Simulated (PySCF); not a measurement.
**C2H7AlO: NMR shifts at several levels of theory**

Aim: compute the NMR shifts of C2H7AlO (`CC[O][AlH2]`) at several levels, and see how far they spread and what each costs.

The runs use PySCF 2.14.0, with density-fitted response routines of our own; the level of theory stands in each step. All values are computed, except where a source is named. Atoms count from 0, in the outputs and in this text.

### Step 1. The molecule as given

11 atoms, charge 0, multiplicity 1; geometry from: GFN2-xTB. The atoms were then displaced at random by about 0.01 Å, so the start is not that level's minimum.

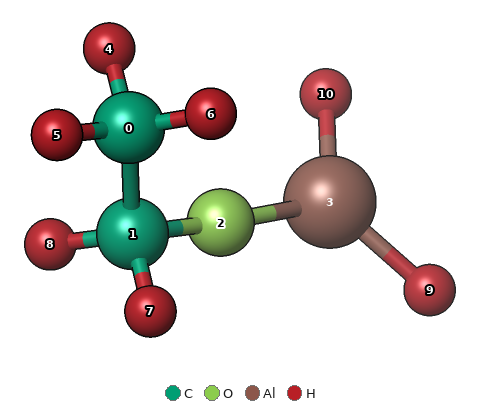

The starting geometry (carbon teal, oxygen green, aluminium brown, hydrogen red), atoms numbered.

### Step 2. Relaxing the molecule at PBE0-D3(BJ)/def2-SVP

What the job is given:

```
{"job": {"xc": "PBE0", "basis": "def2-SVP", "d3": "d3bj", "grid": 1, "shake": 0.01, "kind": "geom"}, "charge": 0, "multiplicity": 1}
C     -1.544320     0.217600     0.151090
C     -0.555060    -0.545340    -0.675570
O      0.741490    -0.213820    -0.309420
Al     2.288690     0.246150     0.198130
H     -1.420870     1.303660    -0.013840
H     -2.577730    -0.021520    -0.156390
H     -1.425750     0.019640     1.204450
H     -0.682080    -1.610330    -0.526880
H     -0.679220    -0.313180    -1.719890
H      3.225980    -0.823230     0.731850
H      2.666990     1.714550     0.140730
```

Run with:

```
$ OMP_NUM_THREADS=1 python probes_run.py task.json out
```

The driver reads the jobs from task.json and runs them one after another.

What it wrote:

```text
step   0  E = -397.61214995  max force = 0.026610
step   1  E = -397.61657322  max force = 0.005141
step   2  E = -397.61683500  max force = 0.001449
step   3  E = -397.61685073  max force = 0.000461
step   4  E = -397.61685645  max force = 0.000320
optimisation converged
```

Wall time 14 s (1 thread of Arm Neoverse V1, shared host); peak memory 0.37 GiB.

Relaxation path:

```tsv
step	energy from step 0 (eV)	largest force component (eV/Å)
0	0.0000	1.3683
1	-0.1204	0.2644
2	-0.1275	0.0745
3	-0.1279	0.0237
4	-0.1281	0.0165
```

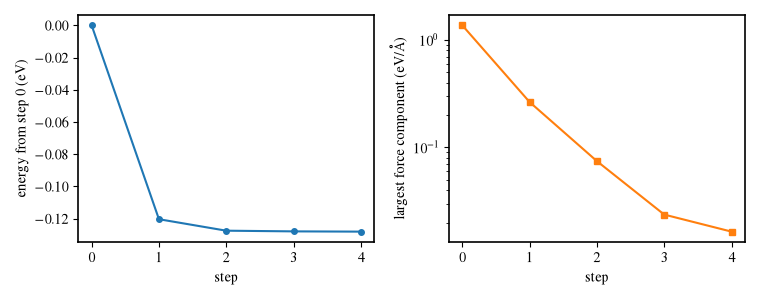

Energy and force, step by step.

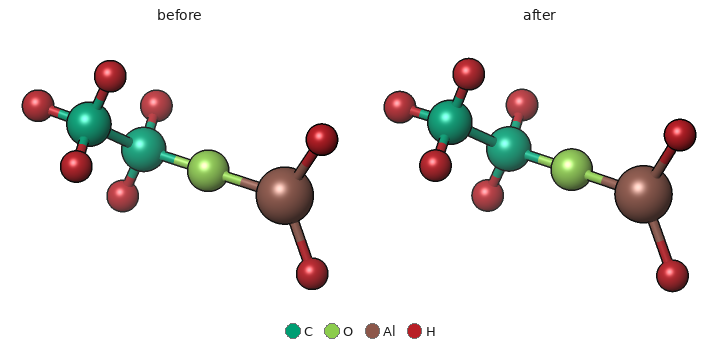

The geometry before (left) and after (right).

Close pairs (by a distance rule), those that changed most:

```tsv
bond	before (Å)	after (Å)	change (Å)
Al3–H10	1.517	1.585	+0.068
Al3–H9	1.519	1.585	+0.066
C1–H8	1.077	1.107	+0.030
C1–H7	1.083	1.107	+0.024
C0–H6	1.078	1.101	+0.023
C0–C1	1.498	1.516	+0.018
O2–Al3	1.692	1.675	-0.017
C1–O2	1.387	1.381	-0.007
```

The final coordinates are the input of the step that follows.

```tsv
at the end point	value
point group (found at 0.08 Å tolerance)	C1
rotational constants (GHz, main isotopes)	19.730, 2.668, 2.485
dipole moment (D)	1.08
```

### Step 3. Shielding tensors: PBE0/pcSseg-2

What the job is given:

```
{"job": {"kind": "nmr", "xc": "PBE0", "basis": "pcSseg-2", "pop": false}, "charge": 0, "multiplicity": 1}
C     -1.584919     0.205505     0.042633
C     -0.509530    -0.520932    -0.741690
O      0.760106    -0.158751    -0.337385
Al     2.234118     0.350874     0.274191
H     -1.503198     1.294120    -0.099273
H     -2.588150    -0.111525    -0.281725
H     -1.489133    -0.008142     1.118686
H     -0.643952    -1.614179    -0.629035
H     -0.630456    -0.302893    -1.819821
H      3.223258    -0.741494     0.858092
H      2.589136     1.895280     0.230533
```

Method: GIAO PBE0/pcSseg-2 NMR shielding, non-relativistic, gas phase.

What it wrote:

```text
coarse grid: 9224 points
cycle   1  E = -397.7645179640  dE =  1.460e-01  |g| = 7.713e-01  |ddm| = 2.158e+00
cycle   2  E = -397.4422021331  dE =  3.223e-01  |g| = 1.472e+00  |ddm| = 1.354e+00
cycle   3  E = -397.8721711637  dE = -4.300e-01  |g| = 1.302e-01  |ddm| = 1.050e+00
cycle   4  E = -397.8751458476  dE = -2.975e-03  |g| = 5.614e-02  |ddm| = 9.786e-02
cycle   5  E = -397.8758671191  dE = -7.213e-04  |g| = 8.055e-03  |ddm| = 3.604e-02
cycle   6  E = -397.8758804630  dE = -1.334e-05  |g| = 1.258e-03  |ddm| = 5.595e-03
cycle   7  E = -397.8758807125  dE = -2.495e-07  |g| = 6.115e-04  |ddm| = 1.174e-03
final grid: 83120 points
cycle   8  E = -397.8785673328  dE = -5.907e-05  |g| = 7.673e-03  |ddm| = 3.363e-02
cycle   9  E = -397.8785551223  dE =  1.221e-05  |g| = 1.133e-02  |ddm| = 8.424e-03
cycle  10  E = -397.8785779678  dE = -2.285e-05  |g| = 1.180e-03  |ddm| = 5.243e-03
cycle  11  E = -397.8785782551  dE = -2.874e-07  |g| = 2.367e-04  |ddm| = 8.751e-04
cycle  12  E = -397.8785782680  dE = -1.285e-08  |g| = 3.908e-05  |ddm| = 1.632e-04
cycle  13  E = -397.8785782683  dE = -2.766e-10  |g| = 7.153e-06  |ddm| = 3.636e-05
converged SCF energy = -397.8785782683

GIAO shielding tensors (ppm)
atom      isotropic    diamagn.    paramagn.     s11        s22        s33       span
  0 C      159.999     242.025     -82.026    138.965    158.075    182.959     43.995
  1 C      119.455     235.741    -116.286     89.823    104.799    163.743     73.919
  2 O      229.485     397.176    -167.691    158.577    200.326    329.553    170.976
  3 Al     406.716     793.425    -386.709    343.561    389.064    487.523    143.962
  4 H       29.888      29.861       0.027     27.013     28.150     34.502      7.488
  5 H       30.169      28.336       1.833     26.716     27.337     36.454      9.738
  6 H       30.115      30.191      -0.076     27.295     28.367     34.683      7.388
  7 H       27.048      28.600      -1.552     22.191     27.270     31.683      9.493
  8 H       27.115      28.323      -1.208     22.344     27.183     31.819      9.475
  9 H       26.691      28.346      -1.655     23.375     24.763     31.936      8.561
 10 H       26.651      28.572      -1.921     23.249     24.968     31.735      8.486
```

It took 29 s on 1 thread of Arm Neoverse V1, shared host; peak memory 1.1 GiB.

The references, computed at this level on geometries of the same kind, shield at (ppm): 1H TMS 31.25, 13C TMS 184.1, 17O H2O 328.2, 27Al AlH4- 485.2. Their shielding less the atom's gives the shift. The references are single molecules in the gas phase, so shifts against H2O, NH3, PH3, H3PO4 or CFCl3 are not on the usual liquid scales and can be off by tens of ppm. Shifts against hydride references such as AlH4− lie on their own scale. Atoms listed in one row are averaged.

```tsv
atoms	environment	σ (ppm)	δ (ppm)
C1	sp3 CH2 bonded to O	119.5	64.7
C0	methyl carbon	160.0	24.1
H9, H10	hydrogen on an aluminium bonded to O	26.67	4.57
H7, H8	hydrogen on an sp3 CH2 bonded to O	27.08	4.16
H4, H5, H6	hydrogen on a methyl carbon	30.06	1.19
O2	oxygen bonded to C, Al	229.5	98.7
Al3	aluminium bonded to O, 2 H	406.7	78.5
```

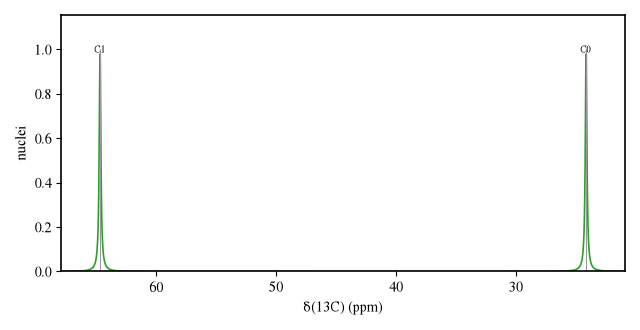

13C lines at the computed shifts, without couplings. Lines are broadened to a width of 0.16 ppm (Lorentzian).

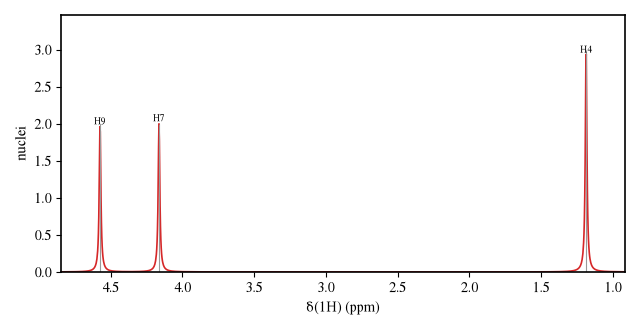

1H lines at the computed shifts, without couplings. Lines are broadened to a width of 0.01 ppm (Lorentzian).

### Step 4. Shielding tensors: mPW1PW91/pcSseg-2

The job, as its differences from that of step 3:

```diff
@@ -1,2 +1,2 @@
-{"job": {"kind": "nmr", "xc": "PBE0", "basis": "pcSseg-2", "pop": false}, "charge": 0, "multiplicity": 1}
+{"job": {"kind": "nmr", "xc": "mPW1PW91", "basis": "pcSseg-2", "pop": false}, "charge": 0, "multiplicity": 1}
 C     -1.584919     0.205505     0.042633
```

Level: GIAO mPW1PW91/pcSseg-2 NMR shielding, non-relativistic, gas phase.

What it wrote:

```text
coarse grid: 9224 points
cycle   1  E = -398.0271109071  dE =  1.463e-01  |g| = 7.861e-01  |ddm| = 2.153e+00
cycle   2  E = -397.6944854905  dE =  3.326e-01  |g| = 1.496e+00  |ddm| = 1.375e+00
cycle   3  E = -398.1381355044  dE = -4.437e-01  |g| = 1.320e-01  |ddm| = 1.073e+00
cycle   4  E = -398.1412151443  dE = -3.080e-03  |g| = 5.734e-02  |ddm| = 9.978e-02
cycle   5  E = -398.1419675209  dE = -7.524e-04  |g| = 7.985e-03  |ddm| = 3.668e-02
cycle   6  E = -398.1419808840  dE = -1.336e-05  |g| = 1.314e-03  |ddm| = 5.752e-03
cycle   7  E = -398.1419811530  dE = -2.690e-07  |g| = 6.136e-04  |ddm| = 1.224e-03
final grid: 83120 points
cycle   8  E = -398.1443169615  dE = -5.771e-05  |g| = 5.362e-03  |ddm| = 3.120e-02
cycle   9  E = -398.1443117870  dE =  5.174e-06  |g| = 7.605e-03  |ddm| = 5.879e-03
cycle  10  E = -398.1443222035  dE = -1.042e-05  |g| = 8.792e-04  |ddm| = 3.535e-03
cycle  11  E = -398.1443223470  dE = -1.436e-07  |g| = 2.643e-04  |ddm| = 6.892e-04
cycle  12  E = -398.1443223629  dE = -1.588e-08  |g| = 3.541e-05  |ddm| = 1.716e-04
cycle  13  E = -398.1443223631  dE = -2.300e-10  |g| = 6.186e-06  |ddm| = 3.270e-05
converged SCF energy = -398.1443223631

GIAO shielding tensors (ppm)
atom      isotropic    diamagn.    paramagn.     s11        s22        s33       span
  0 C      159.393     242.283     -82.890    138.655    157.419    182.104     43.449
  1 C      118.814     235.917    -117.103     89.218    104.225    162.999     73.781
  2 O      231.236     397.485    -166.249    160.748    203.783    329.178    168.430
  3 Al     408.173     793.522    -385.349    346.591    389.587    488.343    141.752
  4 H       29.940      29.888       0.052     27.068     28.223     34.530      7.462
  5 H       30.227      28.338       1.889     26.792     27.404     36.484      9.692
  6 H       30.164      30.222      -0.058     27.346     28.440     34.707      7.361
  7 H       27.118      28.603      -1.485     22.278     27.327     31.747      9.469
  8 H       27.183      28.321      -1.137     22.431     27.239     31.879      9.448
  9 H       26.786      28.434      -1.648     23.484     24.858     32.015      8.531
 10 H       26.746      28.667      -1.920     23.361     25.063     31.815      8.454
```

It took 27 s on 1 thread of Arm Neoverse V1, shared host; peak memory 1.2 GiB.

Key values: δ C1 64.7, C0 24.1, O2 95.9, Al3 76.2, H9 4.53, H7 4.14 ppm (means over like atoms).

### Step 5. NMR shieldings: WP04/pcSseg-2

The job, as its differences from that of step 4:

```diff
@@ -1,2 +1,2 @@
-{"job": {"kind": "nmr", "xc": "mPW1PW91", "basis": "pcSseg-2", "pop": false}, "charge": 0, "multiplicity": 1}
+{"job": {"kind": "nmr", "xc": "WP04", "basis": "pcSseg-2", "pop": false}, "charge": 0, "multiplicity": 1}
 C     -1.584919     0.205505     0.042633
```

With the program's defaults for keys left out, this is: GIAO WP04/pcSseg-2 NMR shielding, non-relativistic, gas phase.

What it wrote:

```text
coarse grid: 9224 points
cycle   1  E = -404.5141727364  dE =  1.538e-01  |g| = 1.130e+00  |ddm| = 2.137e+00
cycle   2  E = -403.2195512162  dE =  1.295e+00  |g| = 2.570e+00  |ddm| = 2.338e+00
cycle   3  E = -404.7261540970  dE = -1.507e+00  |g| = 2.860e-01  |ddm| = 2.097e+00
cycle   4  E = -404.7397581740  dE = -1.360e-02  |g| = 1.568e-01  |ddm| = 2.498e-01
cycle   5  E = -404.7453483751  dE = -5.590e-03  |g| = 2.505e-02  |ddm| = 1.033e-01
cycle   6  E = -404.7454865646  dE = -1.382e-04  |g| = 4.826e-03  |ddm| = 1.727e-02
cycle   7  E = -404.7454894102  dE = -2.846e-06  |g| = 2.396e-03  |ddm| = 3.658e-03
final grid: 83120 points
cycle   8  E = -404.7514938828  dE = -1.078e-04  |g| = 6.028e-03  |ddm| = 4.864e-02
cycle   9  E = -404.7514860838  dE =  7.799e-06  |g| = 8.818e-03  |ddm| = 7.327e-03
cycle  10  E = -404.7515004802  dE = -1.440e-05  |g| = 1.390e-03  |ddm| = 4.416e-03
cycle  11  E = -404.7515007880  dE = -3.078e-07  |g| = 5.163e-04  |ddm| = 1.056e-03
cycle  12  E = -404.7515008451  dE = -5.714e-08  |g| = 9.887e-05  |ddm| = 3.345e-04
cycle  13  E = -404.7515008470  dE = -1.918e-09  |g| = 1.324e-05  |ddm| = 8.696e-05
cycle  14  E = -404.7515008471  dE = -2.126e-11  |g| = 5.049e-06  |ddm| = 9.136e-06
converged SCF energy = -404.7515008471

GIAO shielding tensors (ppm)
atom      isotropic    diamagn.    paramagn.     s11        s22        s33       span
  0 C      147.709     241.624     -93.915    128.841    144.724    169.560     40.719
  1 C      105.686     235.410    -129.723     75.648     91.399    150.013     74.365
  2 O      244.888     399.275    -154.387    179.846    237.560    317.260    137.413
  3 Al     427.749     795.175    -367.426    377.636    401.266    504.345    126.709
  4 H       30.294      30.342      -0.048     27.596     28.775     34.510      6.914
  5 H       30.582      28.704       1.878     27.407     27.932     36.409      9.002
  6 H       30.490      30.695      -0.205     27.830     28.974     34.664      6.834
  7 H       27.634      29.113      -1.479     23.059     27.719     32.124      9.066
  8 H       27.695      28.815      -1.120     23.200     27.654     32.231      9.031
  9 H       28.004      29.466      -1.462     24.806     26.136     33.070      8.265
 10 H       27.969      29.716      -1.747     24.703     26.318     32.886      8.183
```

Wall time 26 s (1 thread of Arm Neoverse V1, shared host); peak memory 1 GiB.

This run: δ C1 66.4, C0 24.4, O2 69.2, Al3 51.0, H7 3.95, H9 3.62 ppm (means over like atoms).

### Step 6. Shielding tensors: B97-2/pcSseg-2

The job, as its differences from that of step 5:

```diff
@@ -1,2 +1,2 @@
-{"job": {"kind": "nmr", "xc": "WP04", "basis": "pcSseg-2", "pop": false}, "charge": 0, "multiplicity": 1}
+{"job": {"kind": "nmr", "xc": "B97-2", "basis": "pcSseg-2", "pop": false}, "charge": 0, "multiplicity": 1}
 C     -1.584919     0.205505     0.042633
```

Level: GIAO B97-2/pcSseg-2 NMR shielding, non-relativistic, gas phase.

What it wrote:

```text
coarse grid: 9224 points
cycle   1  E = -398.0053264446  dE =  1.376e-01  |g| = 7.998e-01  |ddm| = 2.167e+00
cycle   2  E = -397.6019251357  dE =  4.034e-01  |g| = 1.596e+00  |ddm| = 1.482e+00
cycle   3  E = -398.1211996366  dE = -5.193e-01  |g| = 1.417e-01  |ddm| = 1.188e+00
cycle   4  E = -398.1248506092  dE = -3.651e-03  |g| = 6.508e-02  |ddm| = 1.143e-01
cycle   5  E = -398.1258234593  dE = -9.729e-04  |g| = 8.918e-03  |ddm| = 4.139e-02
cycle   6  E = -398.1258411666  dE = -1.771e-05  |g| = 1.658e-03  |ddm| = 6.766e-03
cycle   7  E = -398.1258415640  dE = -3.974e-07  |g| = 7.895e-04  |ddm| = 1.469e-03
final grid: 83120 points
cycle   8  E = -398.1291949882  dE = -7.826e-05  |g| = 5.579e-03  |ddm| = 4.046e-02
cycle   9  E = -398.1291912328  dE =  3.755e-06  |g| = 6.661e-03  |ddm| = 5.609e-03
cycle  10  E = -398.1291978072  dE = -6.574e-06  |g| = 1.702e-03  |ddm| = 3.661e-03
cycle  11  E = -398.1291982847  dE = -4.774e-07  |g| = 1.468e-04  |ddm| = 9.435e-04
cycle  12  E = -398.1291982878  dE = -3.098e-09  |g| = 8.407e-05  |ddm| = 1.391e-04
cycle  13  E = -398.1291982895  dE = -1.717e-09  |g| = 5.195e-06  |ddm| = 5.574e-05
cycle  14  E = -398.1291982895  dE = -2.728e-12  |g| = 1.139e-06  |ddm| = 5.348e-06
converged SCF energy = -398.1291982895

GIAO shielding tensors (ppm)
atom      isotropic    diamagn.    paramagn.     s11        s22        s33       span
  0 C      159.236     242.420     -83.184    138.926    157.018    181.764     42.839
  1 C      118.870     236.422    -117.552     89.574    104.520    162.517     72.943
  2 O      233.640     398.224    -164.584    164.584    208.219    328.117    163.533
  3 Al     420.216     793.612    -373.396    362.904    400.295    497.449    134.545
  4 H       30.001      30.037      -0.036     27.177     28.308     34.519      7.343
  5 H       30.269      28.290       1.979     26.876     27.480     36.452      9.576
  6 H       30.226      30.405      -0.180     27.456     28.525     34.696      7.240
  7 H       27.171      28.708      -1.537     22.352     27.369     31.792      9.440
  8 H       27.237      28.399      -1.163     22.503     27.287     31.920      9.416
  9 H       26.963      28.599      -1.636     23.670     25.043     32.175      8.506
 10 H       26.923      28.842      -1.919     23.547     25.244     31.977      8.430
```

It took 29 s on 1 thread of Arm Neoverse V1, shared host; peak memory 1.1 GiB.

In short: δ C1 64.6, C0 24.2, O2 92.6, Al3 72.2, H9 4.42, H7 4.16 ppm (means over like atoms).

### Step 7. NMR shieldings: BHandHLYP/pcSseg-2

The job, as its differences from that of step 6:

```diff
@@ -1,2 +1,2 @@
-{"job": {"kind": "nmr", "xc": "B97-2", "basis": "pcSseg-2", "pop": false}, "charge": 0, "multiplicity": 1}
+{"job": {"kind": "nmr", "xc": "BHandHLYP", "basis": "pcSseg-2", "pop": false}, "charge": 0, "multiplicity": 1}
 C     -1.584919     0.205505     0.042633
```

With the program's defaults for keys left out, this is: GIAO BHandHLYP/pcSseg-2 NMR shielding, non-relativistic, gas phase.

What it wrote:

```text
coarse grid: 9224 points
cycle   1  E = -397.9927114419  dE =  1.653e-01  |g| = 7.158e-01  |ddm| = 2.122e+00
cycle   2  E = -397.9221078082  dE =  7.060e-02  |g| = 9.570e-01  |ddm| = 8.649e-01
cycle   3  E = -398.0877202592  dE = -1.656e-01  |g| = 6.786e-02  |ddm| = 5.569e-01
cycle   4  E = -398.0885256254  dE = -8.054e-04  |g| = 2.790e-02  |ddm| = 5.124e-02
cycle   5  E = -398.0887029090  dE = -1.773e-04  |g| = 3.660e-03  |ddm| = 1.930e-02
cycle   6  E = -398.0887058299  dE = -2.921e-06  |g| = 5.384e-04  |ddm| = 3.088e-03
final grid: 83120 points
cycle   7  E = -398.0921689458  dE = -2.651e-05  |g| = 2.132e-03  |ddm| = 2.277e-02
cycle   8  E = -398.0921692822  dE = -3.364e-07  |g| = 1.608e-03  |ddm| = 2.615e-03
cycle   9  E = -398.0921698856  dE = -6.034e-07  |g| = 1.962e-04  |ddm| = 1.041e-03
cycle  10  E = -398.0921698925  dE = -6.939e-09  |g| = 9.392e-05  |ddm| = 1.846e-04
cycle  11  E = -398.0921698940  dE = -1.516e-09  |g| = 1.611e-05  |ddm| = 5.254e-05
cycle  12  E = -398.0921698941  dE = -5.195e-11  |g| = 3.526e-06  |ddm| = 1.676e-05
converged SCF energy = -398.0921698941

GIAO shielding tensors (ppm)
atom      isotropic    diamagn.    paramagn.     s11        s22        s33       span
  0 C      159.716     239.037     -79.321    138.901    157.826    182.420     43.519
  1 C      121.706     232.629    -110.923     93.698    107.876    163.543     69.844
  2 O      244.499     398.152    -153.653    177.402    222.692    333.404    156.002
  3 Al     415.318     792.311    -376.993    353.295    395.938    496.721    143.426
  4 H       30.060      29.816       0.245     27.139     28.345     34.697      7.558
  5 H       30.383      28.544       1.839     26.952     27.536     36.661      9.710
  6 H       30.275      30.107       0.167     27.410     28.555     34.859      7.449
  7 H       27.444      28.703      -1.259     22.621     27.602     32.108      9.486
  8 H       27.499      28.464      -0.966     22.758     27.509     32.229      9.472
  9 H       27.112      28.526      -1.414     23.843     25.224     32.270      8.427
 10 H       27.077      28.719      -1.641     23.731     25.428     32.073      8.342
```

It took 28 s on 1 thread of Arm Neoverse V1, shared host; peak memory 1.1 GiB.

In short: δ C1 62.6, C0 24.5, O2 82.1, Al3 72.8, H9 4.35, H7 3.98 ppm (means over like atoms).

### Step 8. NMR shieldings: CAM-B3LYP/pcSseg-2

The job, as its differences from that of step 7:

```diff
@@ -1,2 +1,2 @@
-{"job": {"kind": "nmr", "xc": "BHandHLYP", "basis": "pcSseg-2", "pop": false}, "charge": 0, "multiplicity": 1}
+{"job": {"kind": "nmr", "xc": "CAM-B3LYP", "basis": "pcSseg-2", "pop": false}, "charge": 0, "multiplicity": 1}
 C     -1.584919     0.205505     0.042633
```

With the program's defaults for keys left out, this is: GIAO CAM-B3LYP/pcSseg-2 NMR shielding, non-relativistic, gas phase.

What it wrote:

```text
coarse grid: 9224 points
cycle   1  E = -398.0000281874  dE =  1.749e-01  |g| = 7.895e-01  |ddm| = 2.118e+00
cycle   2  E = -397.8579692289  dE =  1.421e-01  |g| = 1.195e+00  |ddm| = 1.014e+00
cycle   3  E = -398.1120978706  dE = -2.541e-01  |g| = 7.706e-02  |ddm| = 6.793e-01
cycle   4  E = -398.1131252531  dE = -1.027e-03  |g| = 3.393e-02  |ddm| = 5.949e-02
cycle   5  E = -398.1133839154  dE = -2.587e-04  |g| = 4.821e-03  |ddm| = 2.346e-02
cycle   6  E = -398.1133892989  dE = -5.383e-06  |g| = 7.866e-04  |ddm| = 4.789e-03
final grid: 83120 points
cycle   7  E = -398.1183579561  dE = -4.473e-05  |g| = 3.130e-03  |ddm| = 2.392e-02
cycle   8  E = -398.1183582480  dE = -2.919e-07  |g| = 2.810e-03  |ddm| = 3.448e-03
cycle   9  E = -398.1183598787  dE = -1.631e-06  |g| = 4.290e-04  |ddm| = 1.525e-03
cycle  10  E = -398.1183598957  dE = -1.700e-08  |g| = 2.778e-04  |ddm| = 3.475e-04
cycle  11  E = -398.1183599097  dE = -1.405e-08  |g| = 1.954e-05  |ddm| = 1.466e-04
cycle  12  E = -398.1183599098  dE = -7.378e-11  |g| = 4.607e-06  |ddm| = 2.598e-05
converged SCF energy = -398.1183599098

GIAO shielding tensors (ppm)
atom      isotropic    diamagn.    paramagn.     s11        s22        s33       span
  0 C      157.985     238.594     -80.609    136.040    156.049    181.866     45.826
  1 C      118.108     231.699    -113.591     88.649    103.353    162.322     73.673
  2 O      230.973     396.693    -165.720    159.544    203.322    330.053    170.509
  3 Al     396.591     792.973    -396.382    328.302    381.725    479.747    151.445
  4 H       29.921      29.596       0.325     27.084     28.224     34.453      7.369
  5 H       30.229      28.719       1.510     26.834     27.443     36.411      9.577
  6 H       30.143      29.821       0.321     27.363     28.439     34.626      7.263
  7 H       27.160      28.587      -1.427     22.347     27.416     31.718      9.371
  8 H       27.229      28.404      -1.175     22.512     27.323     31.852      9.340
  9 H       26.856      28.378      -1.523     23.569     24.970     32.027      8.458
 10 H       26.817      28.543      -1.727     23.448     25.176     31.826      8.377
```

Wall time 39 s (1 thread of Arm Neoverse V1, shared host); peak memory 1.1 GiB.

In short: δ C1 64.4, C0 24.6, O2 98.8, Al3 81.7, H9 4.50, H7 4.14 ppm (means over like atoms).

[end of part 1 of 2]
